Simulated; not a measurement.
The compound is WO2 (1T sheet).

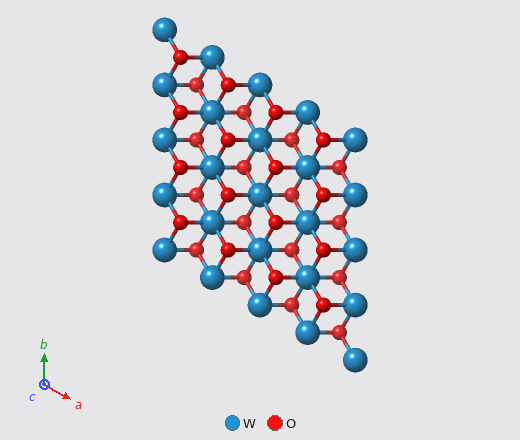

The structure (tungsten blue, oxygen red). 4×4×1 cells are drawn. Some periodic images of atoms are drawn too.

The cell holds 3 atoms: 1 W and 2 O. Its edges and angles: a = 2.865 Å, b = 2.865 Å, c = 28.793 Å, α = 90.0°, β = 90.0°, γ = 120.0°. Vacuum lies along c.

```
W O
1.0
     0.00000    2.02581    2.02581
     2.02581   -2.02581    0.00000
    16.62358   16.62358  -16.62358
W O
1 2
Direct
  0.00000 0.00000 0.32120
  0.33333 0.66667 0.36190
  0.66667 0.33333 0.28050
```

The structure was relaxed with LDA. The structure was generated from a model, not taken from a measurement. The runs that relaxed it are not among those shown. The program's search for lower electronic states was switched off, so nothing shows that the state found is the lowest. Spin-orbit coupling is left out unless a run names it. PAW set soft_2, made with PBE.

A constrained-RPA run (non-magnetic LDA; W t2g, bands v1 to c2, 6×6×1 mesh, medium accuracy) builds 3 functions on bands 4.4 eV wide, with 2.0 electrons in the window. The bare on-site interaction is 11.0 eV and the bare J 0.39 eV.

What U and J survive the screening?

On the W t2g shell, U = 4.10 eV (37 % of the bare value), U′ = 3.50 eV, J = 0.28 eV.

The parent state is non-magnetic and the interaction static (zero frequency); U depends on the window and the orbitals, so it belongs to this model alone. Spin-orbit coupling, which is strong for atoms this heavy, is left out.

The run (SCF and constrained RPA, LDA, WO2, 3 atoms, k-mesh 12×12×1, cutoff 420 eV, screening k-mesh 6×6×1) took 42 s on 4 threads of Arm Neoverse V2, shared host.

[Paths, hosts, dates, memory and timing lines, banners, echoed tables and standing remarks are left out of the program output.]

[Logs are printed without paths, hosts, clocks, repeated set-up lines and the standing remarks that a program may print on its own settings, such as how far it seeks lower states.]

[Runs of the session that timed out or met a known fault of the program may be left out.]

[Hosts, paths, dates, database ids (printed as entryN), source tags and the programs' standing remarks are cut or masked in the printed files.]
